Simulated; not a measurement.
## Convergence of a linear-scaling basis for TiPt3(100)/TiO2(001) interface (64 atoms)

Wanted: errors and times of a linear-scaling basis for TiPt3(100)/TiO2(001) interface (64 atoms). A setting counts as converged where the r.m.s. difference of forces stays under 1 % of the r.m.s. force.

Main program and level: unnamed code; Kohn-Sham DFT, PBE, PAW (set soft_2), plane waves.

## Step 1: The starting structure

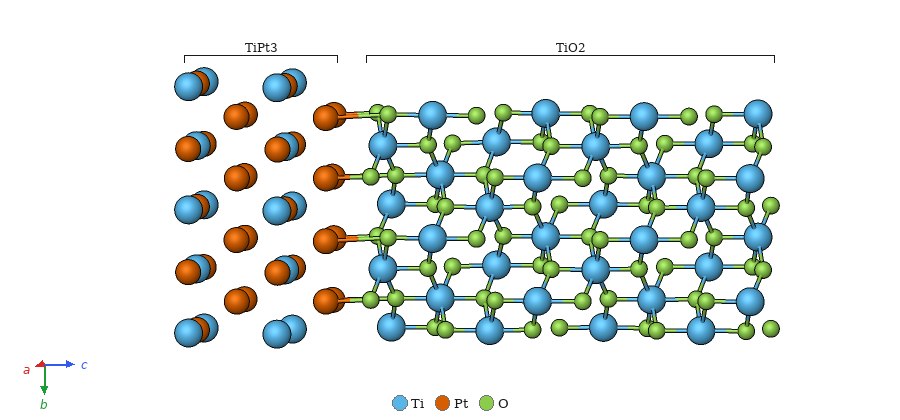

The starting structure, seen from the side, with the c axis across the page (titanium blue, platinum orange, oxygen green). 1×2×1 cells are drawn. Bonds to atoms that aren't drawn are left out. Some periodic images of atoms are drawn too.

The cell holds 64 atoms: 20 Ti, 12 Pt and 32 O. Cell: a = 5.432 Å, b = 5.432 Å, c = 37.185 Å, α = 90.0°, β = 90.0°, γ = 90.0°. It derives from TiPt3 and TiO2. Cu3Au-type TiPt3(100), 2 repeat layers, 2 surface cells, strained -1.44 and -1.44 %; anatase TiO2(001), 2 layers, 2 cells, +1.48 and +1.48 %; outer planes 2.03 Å apart, 12 Å of vacuum above; not relaxed, displaced by a Gaussian of 0.02 Å. Regions: TiPt3, 16 atoms (4 Ti and 12 Pt); TiO2, 48 atoms (16 Ti and 32 O). Vacuum lies along c.

What the set-up can't give: The cell is under 6 Å thick along two periodic directions, so every atom has periodic images of itself close by, which move with it and show among its neighbours and in g(r). The host structure and its lattice constant were typed by rule, without a check against the phase diagram. Beside vacuum, support functions can miss their usual error bounds without a warning. The main run has no spin polarisation, so moments on Ti can't form in it, and no Hubbard term. Spin–orbit coupling is left out, which matters for the levels of the heavy elements.

## Step 2: Plane-wave single point

This run is the reference for what follows, at a cutoff of 420 eV.

File input.yaml:

```yaml
crystal:
  lattice:
    - [5.432, 0.0, 0.0]
    - [0.0, 5.432, 0.0]
    - [0.0, 0.0, 37.1855]
  atoms:
    - { symbol: Ti, position: [0.50198, 0.49681, 0.16138] }
    - { symbol: Pt, position: [0.49595, 0.99339, 0.1619] }
    - { symbol: Pt, position: [0.75144, 0.25108, 0.21399] }
    - { symbol: Pt, position: [0.255, 0.25276, 0.21482] }
    - { symbol: Ti, position: [0.50504, 0.50155, 0.267] }
    - { symbol: Pt, position: [0.49623, 0.00934, 0.26688] }
    - { symbol: Pt, position: [0.75553, 0.25639, 0.32074] }
    - { symbol: Pt, position: [0.24161, 0.25296, 0.32092] }
    - { symbol: Ti, position: [0.99397, 0.99773, 0.16128] }
    - { symbol: Pt, position: [0.99369, 0.50356, 0.16073] }
    - { symbol: Pt, position: [0.24971, 0.7519, 0.21424] }
    - { symbol: Pt, position: [0.75203, 0.75022, 0.21439] }
    - { symbol: Ti, position: [0.00283, 0.00264, 0.2669] }
    - { symbol: Pt, position: [0.99938, 0.50412, 0.2675] }
    - { symbol: Pt, position: [0.25291, 0.75325, 0.31938] }
    - { symbol: Pt, position: [0.74794, 0.7464, 0.32079] }
    - { symbol: Ti, position: [0.04651, 0.98057, 0.38595] }
    - { symbol: Ti, position: [0.0353, 0.47281, 0.51132] }
    - { symbol: Ti, position: [0.29114, 0.73218, 0.44887] }
    - { symbol: Ti, position: [0.79525, 0.7325, 0.57444] }
    - { symbol: O, position: [0.03663, 0.9805, 0.43825] }
    - { symbol: O, position: [0.0397, 0.47195, 0.56465] }
    - { symbol: O, position: [0.28614, 0.73165, 0.50137] }
    - { symbol: O, position: [0.78614, 0.72959, 0.37496] }
    - { symbol: O, position: [0.78635, 0.73005, 0.52351] }
    - { symbol: O, position: [0.29248, 0.73615, 0.39572] }
    - { symbol: O, position: [0.03781, 0.48664, 0.45888] }
    - { symbol: O, position: [0.03838, 0.97788, 0.58661] }
    - { symbol: Ti, position: [0.03085, 0.97422, 0.63886] }
    - { symbol: Ti, position: [0.03927, 0.47862, 0.76505] }
    - { symbol: Ti, position: [0.28284, 0.73754, 0.7011] }
    - { symbol: Ti, position: [0.78779, 0.7285, 0.82808] }
    - { symbol: O, position: [0.03089, 0.97941, 0.69128] }
    - { symbol: O, position: [0.04233, 0.47605, 0.81742] }
    - { symbol: O, position: [0.28607, 0.7315, 0.75473] }
    - { symbol: O, position: [0.78772, 0.73235, 0.62823] }
    - { symbol: O, position: [0.79064, 0.72666, 0.77578] }
    - { symbol: O, position: [0.28187, 0.732, 0.6496] }
    - { symbol: O, position: [0.0341, 0.48033, 0.71234] }
    - { symbol: O, position: [0.04105, 0.97833, 0.8391] }
    - { symbol: Ti, position: [0.53291, 0.48662, 0.38487] }
    - { symbol: Ti, position: [0.54, 0.98414, 0.51254] }
    - { symbol: Ti, position: [0.7925, 0.22838, 0.44901] }
    - { symbol: Ti, position: [0.28805, 0.22918, 0.5748] }
    - { symbol: O, position: [0.5363, 0.47867, 0.43871] }
    - { symbol: O, position: [0.53971, 0.97511, 0.56365] }
    - { symbol: O, position: [0.78904, 0.22915, 0.5014] }
    - { symbol: O, position: [0.28707, 0.23148, 0.37401] }
    - { symbol: O, position: [0.28787, 0.22522, 0.52413] }
    - { symbol: O, position: [0.78632, 0.22355, 0.39567] }
    - { symbol: O, position: [0.54261, 0.97948, 0.45973] }
    - { symbol: O, position: [0.53878, 0.48391, 0.58582] }
    - { symbol: Ti, position: [0.53816, 0.48509, 0.63911] }
    - { symbol: Ti, position: [0.5372, 0.97542, 0.7648] }
    - { symbol: Ti, position: [0.79087, 0.22987, 0.70154] }
    - { symbol: Ti, position: [0.28536, 0.22463, 0.82818] }
    - { symbol: O, position: [0.53295, 0.47614, 0.69055] }
    - { symbol: O, position: [0.53514, 0.97812, 0.81868] }
    - { symbol: O, position: [0.78512, 0.22783, 0.755] }
    - { symbol: O, position: [0.2887, 0.22954, 0.6274] }
    - { symbol: O, position: [0.2864, 0.22913, 0.77588] }
    - { symbol: O, position: [0.7824, 0.23317, 0.64886] }
    - { symbol: O, position: [0.54355, 0.97774, 0.712] }
    - { symbol: O, position: [0.5368, 0.4809, 0.83891] }
kpoints:
  mp_grid: { grid: [3, 3, 1] }
hamiltonian:
  xc: pbe
scf:
  occupations: { method: gaussian, width: 0.025 }
output:
  forces: true
  populations: true
  dos:
    method: { smearing: { sigma: 0.08 } }
    de: 0.1
    projected:
      site_lists:
        O: [O]
        Pt: [Pt]
        Ti: [Ti]
        TiPt3: [0, 1, 2, 3, 4, 5, 6, 7, 8, 9, 10, 11, 12, 13, 14, 15]
        TiO2: [16, 17, 18, 19, 20, 21, 22, 23, 24, 25, 26, 27, 28, 29, 30, 31, 32, 33, 34, 35, 36, 37, 38, 39, 40, 41, 42, 43, 44, 45, 46, 47, 48, 49, 50, 51, 52, 53, 54, 55, 56, 57, 58, 59, 60, 61, 62, 63]
  eigenvalues: true
  write_density: true
  write_potential: true
  volumetric_format: npy
```

Started as:

```
$ dft run input.yaml --threads 4 --pin off --max-ram 8192MiB --backend cpu --events-out ev --progress --plain --runs-dir out
```

Numbers of over 12 decimals in the logs are rounded to 6 here.

What it wrote:

```text
Engine: dft, aarch64-unknown-linux-gnu
Pseudopotentials: kind: paw
Pseudopotential: Ti, paw, valence charge 12, recommended cutoff 420 eV (normal), Ti.paw
Pseudopotential: Pt, paw, valence charge 18, recommended cutoff 420 eV (normal), Pt.paw
Pseudopotential: O, paw, valence charge 6, recommended cutoff 420 eV (normal), O.paw
Functional definition: PBE
  parameter kappa = 0.804
  parameter beta = 0.066725
  exchange = pbe_x(kappa = kappa, mu = beta*pi^2/3)
  correlation = pbe_c(beta = beta)
Crystal: 64 atoms, lattice volume = 1097.219 Å³
Basis set: ecut = 420 eV, 21385 PW (Γ), exchange–correlation on 80×80×500 points (8 copies of the dense FFT grid, shifted against one another)
Bands: 389, of which v1, the nominal top of the filled ones, is band 324 counted from 1 (323 counted from 0)
Symmetry: 1 space group operations
Space group: P1 (ITA 1), of the structure as read, at distance tolerance 1.0e-4 Å
k-points: 5 of 9 (time reversal used)
Non-local potential: Ti, projectors of the file, l = 0: 3, l = 1: 2, l = 2: 3, l = 3: 1
Non-local potential: Pt, projectors of the file, l = 0: 3, l = 1: 2, l = 2: 2, l = 3: 1
Non-local potential: O, projectors of the file, l = 0: 2, l = 1: 2, l = 2: 1
PAW form: soft (Blöchl's): semilocal exchange-correlation on the pseudo side does not see the compensation charge
PAW one-centre angular grid: Ti, 590 points (default); XC on 64 Gauss nodes
PAW one-centre angular grid: Pt, 590 points (default); XC on 64 Gauss nodes
PAW one-centre angular grid: O, 110 points (default); XC on 64 Gauss nodes
Initial density: superposition of atomic densities (neutral atoms: chi_scale 0, normalization atom), corrected by the library's trained network
Initial wavefunctions: pseudopotential atomic-orbital guess
Functional: x = pbe(κ = 0.804, μ = 0.219515), c = pbe(β = 0.066725)
SCF iter   1: F=—  HF=-218496.491643 eV  |F-HF|=—  |Δ(HF+E_count)|=         —  Δρ=7.32e-3  dr2=5.84e0  ethr=1.77e-3  ⟨swp⟩=8.0  Hψ=7136  notcnv=0  defer=171
preconditioner: auto → LDOS  [metal: Δε(μ)=0.016 eV  Ē_g=7.823 eV  σ=0.025 eV  W_gap=0.33  n_scr=272 (ndim 8)  ℏωp=22.2 eV  f_vac=0.292  D(μ)=25.51/eV (n_scr^D=168)  β→1.0]
SCF iter   2: F=—  HF=-218497.029577 eV  |F-HF|=—  |Δ(HF+E_count)|=   5.38e-1  Δρ=1.71e-2  dr2=5.77e1  ethr=9.01e-4  ⟨swp⟩=2.4  Hψ=2311  notcnv=0  defer=292  recentre
SCF iter   3: F=—  HF=-218496.379128 eV  |F-HF|=—  |Δ(HF+E_count)|=   6.50e-1  Δρ=3.61e-3  dr2=7.93e-1  ethr=9.01e-4  ⟨swp⟩=2.4  Hψ=3195  notcnv=0  defer=203
SCF iter   4: F=—  HF=-218496.381419 eV  |F-HF|=—  |Δ(HF+E_count)|=   2.29e-3  Δρ=1.85e-3  dr2=1.67e-1  ethr=1.22e-4  ⟨swp⟩=5.0  Hψ=1987  notcnv=0  defer=268
SCF iter   5: F=—  HF=-218496.371891 eV  |F-HF|=—  |Δ(HF+E_count)|=   9.53e-3  Δρ=1.30e-3  dr2=7.22e-2  ethr=2.57e-5  ⟨swp⟩=1.4  Hψ=2425  notcnv=0  defer=277
SCF iter   6: F=—  HF=-218496.374696 eV  |F-HF|=—  |Δ(HF+E_count)|=   2.81e-3  Δρ=1.40e-3  dr2=5.68e-2  ethr=1.11e-5  ⟨swp⟩=2.4  Hψ=2479  notcnv=0  defer=277
SCF iter   7: F=—  HF=-218496.369102 eV  |F-HF|=—  |Δ(HF+E_count)|=   5.59e-3  Δρ=8.40e-4  dr2=3.82e-2  ethr=8.77e-6  ⟨swp⟩=2.2  Hψ=2525  notcnv=0  defer=278
SCF iter   8: F=—  HF=-218496.368799 eV  |F-HF|=—  |Δ(HF+E_count)|=   3.03e-4  Δρ=5.92e-4  dr2=2.55e-2  ethr=5.90e-6  ⟨swp⟩=1.4  Hψ=2374  notcnv=0  defer=288
SCF iter   9: F=—  HF=-218496.368862 eV  |F-HF|=—  |Δ(HF+E_count)|=   6.26e-5  Δρ=4.26e-4  dr2=1.02e-2  ethr=3.93e-6  ⟨swp⟩=2.0  Hψ=2179  notcnv=0  defer=288
SCF iter  10: F=—  HF=-218496.368309 eV  |F-HF|=—  |Δ(HF+E_count)|=   5.53e-4  Δρ=3.45e-4  dr2=4.86e-3  ethr=1.58e-6  ⟨swp⟩=2.0  Hψ=2327  notcnv=0  defer=288
[...]
SCF iter  16: F=—  HF=-218496.366307 eV  |F-HF|=—  |Δ(HF+E_count)|=   1.71e-3  Δρ=5.21e-5  dr2=5.38e-5  ethr=1.19e-8  ⟨swp⟩=2.8  Hψ=3553  notcnv=0  defer=287
SCF iter  17: F=—  HF=-218496.366308 eV  |F-HF|=—  |Δ(HF+E_count)|=   1.87e-7  Δρ=3.54e-5  dr2=3.97e-5  ethr=8.30e-9  ⟨swp⟩=2.2  Hψ=2487  notcnv=0  defer=287
SCF iter  18: F=—  HF=-218496.366307 eV  |F-HF|=—  |Δ(HF+E_count)|=   2.11e-7  Δρ=2.06e-5  dr2=1.14e-5  ethr=6.13e-9  ⟨swp⟩=2.0  Hψ=2105  notcnv=0  defer=287
SCF iter  19: F=—  HF=-218496.366308 eV  |F-HF|=—  |Δ(HF+E_count)|=   6.17e-7  Δρ=1.59e-5  dr2=6.52e-6  ethr=1.75e-9  ⟨swp⟩=2.2  Hψ=2503  notcnv=0  defer=287
SCF iter  20: F=—  HF=-218496.366308 eV  |F-HF|=—  |Δ(HF+E_count)|=   1.13e-8  Δρ=1.17e-5  dr2=3.05e-6  ethr=1.01e-9  ⟨swp⟩=2.4  Hψ=2481  notcnv=0  defer=287
SCF iter  21: F=—  HF=-218496.366308 eV  |F-HF|=—  |Δ(HF+E_count)|=   3.82e-7  Δρ=5.72e-6  dr2=6.89e-7  ethr=4.70e-10  ⟨swp⟩=2.0  Hψ=2396  notcnv=0  defer=287
SCF iter  22: F=—  HF=-218496.366308 eV  |F-HF|=—  |Δ(HF+E_count)|=   1.43e-7  Δρ=3.98e-6  dr2=3.99e-7  ethr=1.06e-10  ⟨swp⟩=2.6  Hψ=2425  notcnv=0  defer=287
SCF iter  23: F=—  HF=-218496.366309 eV  |F-HF|=—  |Δ(HF+E_count)|=   4.01e-8  Δρ=2.74e-6  dr2=2.45e-7  ethr=6.16e-11  ⟨swp⟩=2.0  Hψ=2501  notcnv=0  defer=287
SCF iter  24: F=—  HF=-218496.366309 eV  |F-HF|=—  |Δ(HF+E_count)|=   1.52e-8  Δρ=2.16e-6  dr2=1.16e-7  ethr=3.78e-11  ⟨swp⟩=2.0  Hψ=2471  notcnv=0  defer=287
SCF iter  25: F=-218496.366308 eV  HF=-218496.366309 eV  |F-HF|=7.00e-8  |Δ(HF+E_count)|=   1.47e-8  Δρ=1.60e-6  dr2=8.22e-8  ethr=1.54e-11  ⟨swp⟩=20.6  Hψ=15367  notcnv=0
SCF 1 converged in 25 iterations: F = -218496.366308 eV  dr2 = 8.22e-8
  greatest PAW one-centre occupation: 1.000 electrons in one spin orbital (limit 2), on the Pt atom at site 11 (counted from 0), in its partial waves of l = 0
WARN: The output density's exchange-correlation potential varies sharply where the density is thin. Do not read a vacuum level from v_tot or v_xc, or from such a field of the output density. On a cell that repeats whose density bears no net charge and no dipole along the vacuum's axis use v_es (v_loc + v_h of the components); [...]
SCF converged after 25 iterations
Free energy (F): -218496.366308 eV
Harris-Foulkes:  -218496.366309 eV  (|F-HF|=7.00e-8)
Internal energy: -218496.358990 eV  (E = F + TS)
E sigma→0 (E₀):  -218496.362649 eV
Entropy (-TS):   -0.007319 eV (-0.114 meV/atom)
Fermi energy:    7.951569 eV
--- Per-component energies (eV) ---
  E_band       = -9928.384457
  E_kinetic    = 18709.597199
  E_local      = -646018.861273  (includes V_loc(G=0)·N_el)
  E_nonlocal   = 3994.894117
  E_hartree    = 315226.794184
  E_xc         = -7474.518395
  E_vxc        = -9115.104811  (∫ρ·V_xc dr)
  E_paw        = -139412.067908  (= ΣΔE_a)
  E_vpaw       = -7952.648589  (= ΣTr[D̂ρ^β])
  E_aug_tail   = 0.083930  (compensation charges beyond the density's cutoff)
  E_ewald      = 236477.719158
  E_smearing   = -0.007319  (= −TS)
  E_closure    = -0.000000  (closes the sum)
  Σ components = -218496.366308   (vs F -218496.366308, Δ=0.00e0)
--- Forces (eV/Å), atoms counted from 1 ---
  atom   1  Ti    -0.06841062     0.02526344    -0.43102829
  atom   2  Pt     0.12925881     0.17671281    -0.47923058
  atom   3  Pt     0.23004488    -0.03372744    -0.42792372
  atom   4  Pt    -0.53986993     0.14790557    -0.88884971
  atom   5  Ti    -0.08535411     0.02813324     1.34705571
  atom   6  Pt     0.48890804    -0.39146672     0.79715596
  atom   7  Pt    -0.90044124    -0.57111924    -0.64887746
  atom   8  Pt     0.74813180     0.20958821    -1.25301267
  atom   9  Ti     0.07837268     0.15360773    -0.39891253
  atom  10  Pt     0.26456860    -0.12871291    -0.07410600
  atom  11  Pt    -0.03187636    -0.13749616    -0.31450587
  atom  12  Pt    -0.21718403     0.06803724    -0.34924190
  atom  13  Ti    -0.10113571    -0.09346007     1.30726923
  atom  14  Pt     0.16990876    -0.27026530     0.12683814
[...]
atom  63  O     -0.50553562    -0.30189120    -0.22720992
  atom  64  O      0.35405415     0.15455683     0.40567524
  max |Σ_I F_I| component: 8.97e-6 eV/Å
--- Band table (eV; the first three rows and the last of 5) ---
  k-point 0: bands = ["-90.9414", "-90.9148", "-90.8941", "-90.8631", [... 373 levels ...], "10.1198", "10.2194", "10.2406", "10.2569", "10.3392", "10.3872", "10.4454", "10.5179", "10.5287", "10.5589", "10.5813", "10.5948"]
[...]
--- Löwdin populations: 64 sites ---
  site symbol       q [e]
     0     Ti     11.6055
     1     Pt     18.0660
     2     Pt     17.9023
[...]
63      O      6.7034
  spilling = 0.005512 (of n_electrons = 648.000000)
```

Elapsed: 9.1 min, on 4 threads of Arm Neoverse N1, shared host; peak memory 4.7 GiB; 36 min of CPU time.

In the SCF lines HF is the Harris–Foulkes energy and dr2 the Hartree energy of the density residual, in eV; the loop may stop once dr2 is under the threshold and the program's other checks hold. Hψ counts applications of the Hamiltonian.

The program notes that it cut back its work space to fit the memory limit and the exchange-correlation potential is rough where the density is thin.

The run gave:

```yaml
free_energy: -218496.3663 eV
free_energy_per_atom: -3414.0057 eV/atom
scf_cycles: 25
r_m_s_force_component: 0.4811 eV/Å
longest_force: 1.841 eV/Å
fermi_energy: 7.952 eV
levels_partly_filled_by_over_2_per_cent: 3
potential_in_mid_vacuum_over_the_fermi_level: 4.938 eV
potential_4p5_a_over_the_upper_face: 4.957 eV
potential_4p5_a_under_the_lower_face: 4.917 eV
spilling_of_the_projection: 0.005512
```

The r.m.s. force component of 0.48 eV/Å sets the scale for the differences below.

## Step 3: Support functions medium

With localised support functions most steps grow linearly with size, though the diagonalisation grows faster unless the density matrix is cut; this run measures error and cost at this size. Besides, the program derives a nominal cutoff of 464 eV for this run, against the reference's 420.

This step: Kohn-Sham DFT, PBE, PAW (set soft_2), localised support functions (medium).

input.yaml, the sections that differ from step 2:

```yaml
scf:
  occupations: { method: gaussian, width: 0.025 }
  eigensolver: { kind: { support_functions: { accuracy: medium } } }
  mixing: { beta: 0.2 }
  max_iter: 150
output:
  forces: true
# crystal, kpoints, hamiltonian: as in step 2
```

What it wrote:

```text
Warning: scf.eigensolver.kind.support_functions: disabling space-group detection — the functions' gradient is summed over unrotated k-points, so no spatial operation reduces the k-mesh or symmetrises the density; time reversal is kept, so that k and −k are solved as one point where they differ and the mesh holds both, and exact exchange and, on two spinor components, a DFT+U term hold to it where the run has them: [...]
Warning: basis.ecutwfc = 464 eV, auto-derived: no grid that the accuracy of the support functions lays serves the files at the lower one that their records recommend; a deck with other species or settings can derive another value
settings of this run that can trade accuracy for cost: scf.eigensolver.kind.support_functions [...]
[...]
Crystal: 64 atoms, lattice volume = 1097.219 Å³
Basis set: ecut = 464 eV, 24967 PW (Γ), exchange–correlation on 80×80×540 points (8 copies of the dense FFT grid, shifted against one another)
Bands: 389, of which v1, the nominal top of the filled ones, is band 324 counted from 1 (323 counted from 0)
Symmetry: 1 space group operations
k-points: 5 of 9 (time reversal used)
[...]
SCF iter   1: F=—  HF=-218559.280436 eV  |F-HF|=—  |Δ(HF+E_count)|=         —  Δρ=1.68e-1  dr2=5.57e2  ethr=1.00e-1
[...]
SCF iter  26: F=—  HF=-218496.630515 eV  |F-HF|=—  |Δ(HF+E_count)|=   1.60e-3  Δρ=1.48e-5  dr2=2.88e-6  ethr=1.02e-9  κ⁻¹=8.0e-5(r=7)
SCF iter  27: F=-218496.630516 eV  HF=-218496.630516 eV  |F-HF|=3.83e-7  |Δ(HF+E_count)|=   1.01e-6  Δρ=9.63e-6  dr2=1.26e-6  ethr=4.44e-10
SCF 1 converged in 27 iterations: F = -218496.661975 eV  dr2 = 1.26e-6
[...]
SCF converged after 27 iterations
Stability not checked: this state was not tested for a lower state beside it, because the mixer in use, unlike msr1, does not test its closes by its own steps (another_mixer; see scf.mixing.algorithm and scf.lower_state_search)
Free energy (F): -218496.661975 eV
[...]
Internal energy: -218496.654668 eV  (E = F + TS)
E sigma→0 (E₀):  -218496.658321 eV
Entropy (-TS):   -0.007307 eV (-0.114 meV/atom)
Fermi energy:    7.951455 eV
[...]
Σ components = -218496.661975   (vs F -218496.661975, Δ=0.00e0)
--- Forces (eV/Å), atoms counted from 1 ---
  atom   1  Ti    -0.06732152     0.02549711    -0.43366471
  atom   2  Pt     0.12983439     0.17616963    -0.47777893
  atom   3  Pt     0.23010675    -0.03360427    -0.42915168
  atom   4  Pt    -0.53876947     0.14848065    -0.88898116
[...]
atom  64  O      0.35423256     0.15502477     0.40575606
  max |Σ_I F_I| component: 3.90e-3 eV/Å
--- Band table (eV; the first three rows and the last of 5) ---
[...]
guard bands above this table: 56 of the run's 389 bands (output.publish_guard_bands: true publishes all)
[...]
```

Elapsed: 8.7 min, on 4 threads; peak memory 3.5 GiB.

The program notes that the band table was not solved further than the SCF left it and it switched symmetry off.

Keys that differ from the reference: support_functions.accuracy = "medium", scf.max_iter = 150 and scf.mixing.beta = 0.2.

Forces differ from the reference by 0.71 meV/Å r.m.s., 0.15 % of their size, well within a tolerance of 1 %; the energy by -4.6 meV/atom.

(Part 1 of 3 ends here.)

[Logs are printed without paths, hosts, clocks, repeated set-up lines and the standing remarks that a program may print on its own settings, such as how far it seeks lower states.]

[Hosts, paths, dates, database ids (printed as entryN), source tags and the programs' standing remarks are cut or masked in the printed files.]
